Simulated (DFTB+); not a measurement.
Geometry relaxation, with input and output: C$_{3}$H$_{6}$AlF (part 1 of 4)

System: C$_{3}$H$_{6}$AlF.
Method: GFN1-xTB, R-SCC, dispersion built in (DFTB+ 25.1).

The geometry comes from this level: GFN2-xTB.

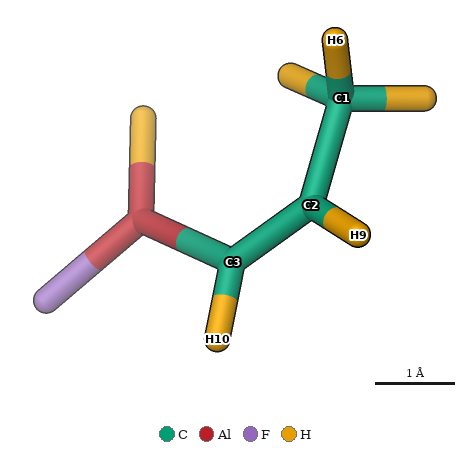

**Figure 1.** The starting structure (stick view, seen at a tilt; atoms are numbered from 1 in the order of the input). Sticks mark near contacts. Bond lengths as drawn: Al–C 1.97 Å, Al–F 1.65 Å, Al–H 1.53 Å, C–C 1.33 to 1.49 Å and C–H 1.09 to 1.10 Å.

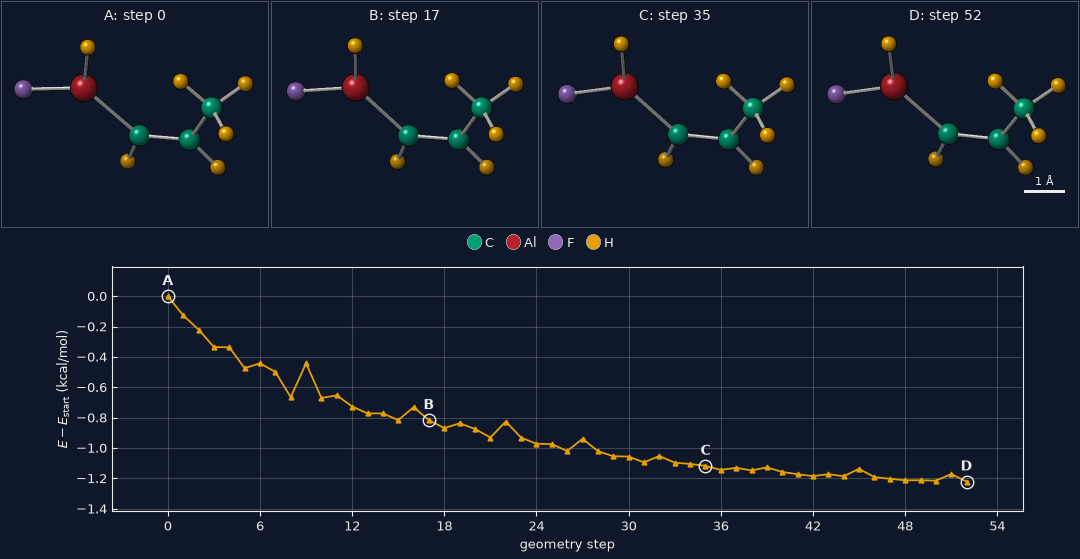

**Figure 2.** Frames of the relaxation (ball-and-stick view, seen at a tilt) above the curves, on which the letters mark them (steps are counted from 0).

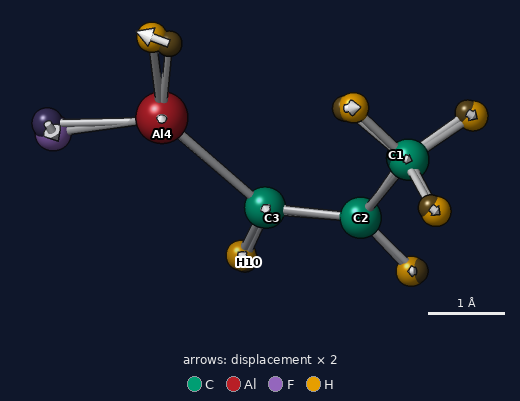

**Figure 3.** Start (faint) and end (solid) with the displacements as white arrows, magnified 2 times (ball-and-stick view, seen at a tilt). The two geometries are laid on each other by the best rigid fit. Over 52 geometry steps the energy falls by 1.22 kcal/mol. H11 moves most after the best rigid fit: 0.24 Å. Largest moves by element: H 0.24 Å, F 0.18 Å, C 0.06 Å, Al 0.06 Å. Distances before and after: C3–Al4 1.970 → 1.950 Å, C1–C2 1.490 → 1.501 Å, Al4–F5 1.650 → 1.658 Å. Among the angles that change: C3–Al4–H11 129.1° → 138.6°, C3–Al4–F5 119.3° → 110.6°. (Atoms are counted from 1 in the order of the input.)

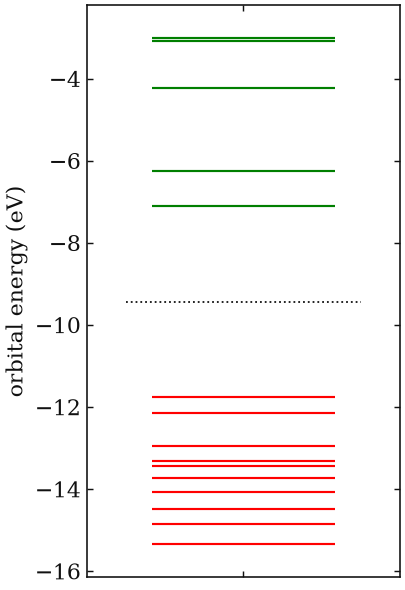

**Figure 4.** Orbital energies near the frontier; the dotted line parts filled from empty levels, and levels within 0.02 eV of each other stand side by side. Highest filled −11.75 eV, lowest empty −7.11 eV, 4.64 eV apart.

The input and output of the run follow.

**Input file (dftb_in.hsd)**
```
Geometry = xyzFormat {
  <<< "input.xyz"
}

Driver = ConjugateGradient {
  MovedAtoms = 1:-1
  MaxForceComponent = 0.001
  MaxSteps = 100
  AppendGeometries = Yes
}

Hamiltonian = xTB {
  Method = "GFN1-xTB"
}

Analysis = {
  PrintForces = Yes
}

Options = {
  WriteResultsTag = Yes
}

InputVersion = 25.1
```

**File input.xyz**
```
11

C      0.284070    -1.022580     1.107660
C      0.324620     0.461450     0.986460
C      0.015410     1.113980    -0.135350
Al    -0.546240     0.310660    -1.843980
F     -0.862940     1.292490    -3.131640
H      1.265700    -1.409440     1.381460
H     -0.027070    -1.458840     0.159360
H     -0.413460    -1.321150     1.890260
H      0.628540     0.990640     1.887270
H      0.082600     2.207200    -0.107200
H     -0.751220    -1.164420    -2.194320
```

Command:
```bash
dftb+ > output.log
```

**Output**
```
|  DFTB+ development version (commit: a23bfb2)

Reading input file 'dftb_in.hsd'
Parser version: 14

--------------------------------------------------------------------------------
WARNING!
-> This driver is deprecated and will be removed in future versions.
Please use the GeometryOptimisation driver instead.
Path: dftbplusinput/Driver/ConjugateGradient
Line: 5-10 (File: dftb_in.hsd)

Processed input in HSD format written to 'dftb_pin.hsd'

Starting initialization...
--------------------------------------------------------------------------------
OpenMP threads:              1
Chosen random seed:          496187873
Current stacksize:           unlimited
Mode:                        Conjugate gradient relaxation
Self consistent charges:     Yes
SCC-tolerance:                 0.100000E-04
Max. scc iterations:                    100
Shell resolved Hubbard:      Yes
Spin polarisation:           No
Nr. of up electrons:            14.000000
Nr. of down electrons:          14.000000
Periodic boundaries:         No
Electronic solver:           Relatively robust
Mixer:                       Broyden mixer
Mixing parameter:                  0.200000
Nr. of chrg. vec. in memory:            100
Max. SCC-cycles:                        100
Nr. of moved atoms:                      11
Max. nr. of geometry steps:             100
Force tolerance:               0.100000E-02
tblite library version:      0.3.0
-> parametrization:          GFN1-xTB
-> repulsion:                Yes
-> dispersion:               Yes
-> halogen bonding:          Yes
-> electrostatics:           Yes
   -> isotropic:             Yes
   -> anisotropic:           No
   -> third-order:           Yes
Electronic temperature:              0.950045E-03 H      0.258520E-01 eV
Initial charges:             Set automatically (system chrg:   0.000E+00)
Included shells:             C:  s, p
                            Al:  s, p, d
                             F:  s, p
                             H:  s, s2
Extra options:
                             Mulliken analysis
Force type                   original

--------------------------------------------------------------------------------

***  Geometry step: 0

 iSCC Total electronic   Diff electronic      SCC error
    1   -0.16137046E+02    0.00000000E+00    0.11731609E+01
    2   -0.16168291E+02   -0.16137046E+02    0.86472731E+00
    3   -0.16143510E+02   -0.31245639E-01    0.36061271E+00
    4   -0.16171840E+02    0.24781246E-01    0.23172841E+00
    5   -0.16195244E+02   -0.28329858E-01    0.57575315E-01
    6   -0.16196248E+02   -0.23404047E-01    0.14352205E-01
    7   -0.16196322E+02   -0.10037683E-02    0.22476067E-02
    8   -0.16196322E+02   -0.74125067E-04    0.18674827E-02
    9   -0.16196323E+02   -0.64437051E-06    0.93789815E-03
   10   -0.16196323E+02   -0.35136227E-06    0.13909615E-03
   11   -0.16196323E+02   -0.72826126E-07    0.78669333E-04
   12   -0.16196323E+02    0.64315131E-09    0.75533511E-05

Total Energy:                      -16.0335466449 H         -436.2950 eV
Extrapolated to 0K:                -16.0335466449 H         -436.2950 eV
Total Mermin free energy:          -16.0335466449 H         -436.2950 eV
Force related energy:              -16.0335466449 H         -436.2950 eV

Maximal force component:             0.613984E-02
Averaged force norm:                 0.461873E-02

--------------------------------------------------------------------------------

***  Geometry step: 1

 iSCC Total electronic   Diff electronic      SCC error
    1   -0.16193206E+02    0.00000000E+00    0.11875593E-01
    2   -0.16193239E+02    0.31166608E-02    0.44786095E-02
    3   -0.16193248E+02   -0.32434253E-04    0.39142690E-02
    4   -0.16193248E+02   -0.89814079E-05    0.11909064E-02
    5   -0.16193248E+02   -0.62740954E-06    0.24607062E-03
    6   -0.16193248E+02   -0.80583881E-07    0.11314092E-03
    7   -0.16193248E+02   -0.74193380E-08    0.33264833E-04
    8   -0.16193248E+02   -0.15509585E-08    0.60085590E-05

Total Energy:                      -16.0337483623 H         -436.3005 eV
Extrapolated to 0K:                -16.0337483623 H         -436.3005 eV
Total Mermin free energy:          -16.0337483623 H         -436.3005 eV
Force related energy:              -16.0337483623 H         -436.3005 eV

Maximal force component:             0.994653E-02
Averaged force norm:                 0.637641E-02

--------------------------------------------------------------------------------

***  Geometry step: 2

 iSCC Total electronic   Diff electronic      SCC error
    1   -0.16194553E+02    0.00000000E+00    0.45995682E-02
    2   -0.16194558E+02   -0.13047560E-02    0.17539096E-02
    3   -0.16194559E+02   -0.49519583E-05    0.15257023E-02
    4   -0.16194559E+02   -0.13602225E-05    0.46112815E-03
    5   -0.16194559E+02   -0.95128286E-07    0.89038960E-04
    6   -0.16194559E+02   -0.12255096E-07    0.28352999E-04
    7   -0.16194559E+02   -0.15658479E-08    0.12374926E-04
    8   -0.16194559E+02   -0.66606276E-10    0.23185157E-05

Total Energy:                      -16.0338975600 H         -436.3046 eV
Extrapolated to 0K:                -16.0338975600 H         -436.3046 eV
Total Mermin free energy:          -16.0338975600 H         -436.3046 eV
Force related energy:              -16.0338975600 H         -436.3046 eV

Maximal force component:             0.464131E-02
Averaged force norm:                 0.349991E-02

--------------------------------------------------------------------------------

***  Geometry step: 3

 iSCC Total electronic   Diff electronic      SCC error
    1   -0.16190665E+02    0.00000000E+00    0.45743457E-02
    2   -0.16190667E+02    0.38942813E-02    0.32209467E-02
    3   -0.16190668E+02   -0.22879954E-05    0.80937726E-03
    4   -0.16190668E+02   -0.10086026E-05    0.31132201E-03
    5   -0.16190669E+02   -0.37670166E-07    0.58022963E-04
    6   -0.16190669E+02   -0.10059736E-07    0.22384328E-04
    7   -0.16190669E+02   -0.57501026E-09    0.94153561E-05

Total Energy:                      -16.0340803330 H         -436.3095 eV
Extrapolated to 0K:                -16.0340803330 H         -436.3095 eV
Total Mermin free energy:          -16.0340803330 H         -436.3095 eV
Force related energy:              -16.0340803330 H         -436.3095 eV

Maximal force component:             0.820921E-02
Averaged force norm:                 0.446121E-02

--------------------------------------------------------------------------------

***  Geometry step: 4

 iSCC Total electronic   Diff electronic      SCC error
    1   -0.16191144E+02    0.00000000E+00    0.54485466E-03
    2   -0.16191144E+02   -0.47514213E-03    0.38414648E-03
    3   -0.16191144E+02   -0.33935567E-07    0.98984604E-04
    4   -0.16191144E+02   -0.14780483E-07    0.38046287E-04
    5   -0.16191144E+02   -0.54910743E-09    0.71574581E-05

Total Energy:                      -16.0340838652 H         -436.3096 eV
Extrapolated to 0K:                -16.0340838652 H         -436.3096 eV
Total Mermin free energy:          -16.0340838652 H         -436.3096 eV
Force related energy:              -16.0340838652 H         -436.3096 eV

Maximal force component:             0.697311E-02
Averaged force norm:                 0.392528E-02

--------------------------------------------------------------------------------

***  Geometry step: 5

 iSCC Total electronic   Diff electronic      SCC error
    1   -0.16191693E+02    0.00000000E+00    0.32206954E-02
    2   -0.16191693E+02   -0.54887454E-03    0.14184822E-02
    3   -0.16191694E+02   -0.76740895E-06    0.62487343E-03
    4   -0.16191694E+02   -0.19461531E-06    0.17935295E-03
    5   -0.16191694E+02   -0.14721035E-07    0.28299869E-04
    6   -0.16191694E+02   -0.26952343E-08    0.11926452E-04
    7   -0.16191694E+02   -0.24514435E-09    0.56791599E-05

Total Energy:                      -16.0343022282 H         -436.3156 eV
Extrapolated to 0K:                -16.0343022282 H         -436.3156 eV
Total Mermin free energy:          -16.0343022282 H         -436.3156 eV
Force related energy:              -16.0343022282 H         -436.3156 eV

Maximal force component:             0.386402E-02
Averaged force norm:                 0.301002E-02

--------------------------------------------------------------------------------

***  Geometry step: 6

 iSCC Total electronic   Diff electronic      SCC error
    1   -0.16192364E+02    0.00000000E+00    0.51774183E-02
    2   -0.16192366E+02   -0.67001092E-03    0.23078832E-02
    3   -0.16192366E+02   -0.19822796E-05    0.10131423E-02
    4   -0.16192366E+02   -0.51733853E-06    0.28713268E-03
    5   -0.16192366E+02   -0.37647425E-07    0.43895249E-04
    6   -0.16192366E+02   -0.70121899E-08    0.21416851E-04
    7   -0.16192366E+02   -0.53735860E-09    0.94312598E-05

Total Energy:                      -16.0342520786 H         -436.3142 eV
Extrapolated to 0K:                -16.0342520786 H         -436.3142 eV
Total Mermin free energy:          -16.0342520786 H         -436.3142 eV
Force related energy:              -16.0342520786 H         -436.3142 eV

Maximal force component:             0.128007E-01
Averaged force norm:                 0.733724E-02

--------------------------------------------------------------------------------

***  Geometry step: 7

 iSCC Total electronic   Diff electronic      SCC error
    1   -0.16191993E+02    0.00000000E+00    0.31327987E-02
    2   -0.16191994E+02    0.37281300E-03    0.13820169E-02
    3   -0.16191994E+02   -0.73127596E-06    0.61582834E-03
    4   -0.16191994E+02   -0.18627652E-06    0.17735695E-03
    5   -0.16191994E+02   -0.13589002E-07    0.27786451E-04
    6   -0.16191994E+02   -0.25648887E-08    0.11379966E-04
    7   -0.16191994E+02   -0.23268854E-09    0.54557378E-05

Total Energy:                      -16.0343421154 H         -436.3166 eV
Extrapolated to 0K:                -16.0343421154 H         -436.3166 eV
Total Mermin free energy:          -16.0343421154 H         -436.3166 eV
Force related energy:              -16.0343421154 H         -436.3166 eV

Maximal force component:             0.593503E-02
Averaged force norm:                 0.430702E-02

--------------------------------------------------------------------------------

***  Geometry step: 8

 iSCC Total electronic   Diff electronic      SCC error
    1   -0.16192799E+02    0.00000000E+00    0.40422983E-02
    2   -0.16192800E+02   -0.80470380E-03    0.20378387E-02
    3   -0.16192800E+02   -0.11499007E-05    0.72527926E-03
    4   -0.16192800E+02   -0.35034837E-06    0.23478357E-03
    5   -0.16192800E+02   -0.14415722E-07    0.46387380E-04
    6   -0.16192800E+02   -0.92853654E-08    0.15811118E-04
    7   -0.16192800E+02   -0.62203043E-09    0.50632942E-05

Total Energy:                      -16.0346072867 H         -436.3239 eV
Extrapolated to 0K:                -16.0346072867 H         -436.3239 eV
Total Mermin free energy:          -16.0346072867 H         -436.3239 eV
Force related energy:              -16.0346072867 H         -436.3239 eV

Maximal force component:             0.205842E-02
Averaged force norm:                 0.181709E-02

--------------------------------------------------------------------------------

***  Geometry step: 9
```

Time and hardware: the DFTB+ run behind this (11 atoms in its input) took 0.62 s on one thread of Intel Xeon 6975P-C (Granite Rapids). The host was shared with other jobs.
